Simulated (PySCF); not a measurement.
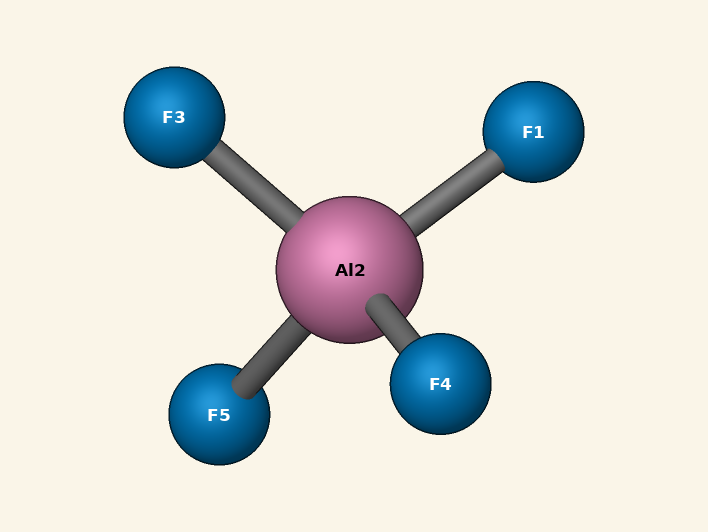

The questions are on isotropic NMR shieldings of the F atoms. The species has charge −1 and is a spin singlet. Geometry: a frame of a GFN2-xTB molecular-dynamics simulation, not a minimum. Method: GIAO PBE0/pcSseg-1 NMR shielding, non-relativistic, gas phase (PySCF 2.14.0).

Give the isotropic NMR shieldings of the F atoms atom by atom.

```
atom  σ (ppm)
  F1    379.9
  F3    375.6
  F4    381.0
  F5    378.2
```

Cost: the PBE0/pcSseg-1 NMR shielding run behind this (5 atoms in its input) took 2.8 s of wall time on one thread of Arm Neoverse V1, with a peak memory of 0.39 GiB. The host was shared with other jobs, which can slow a run.
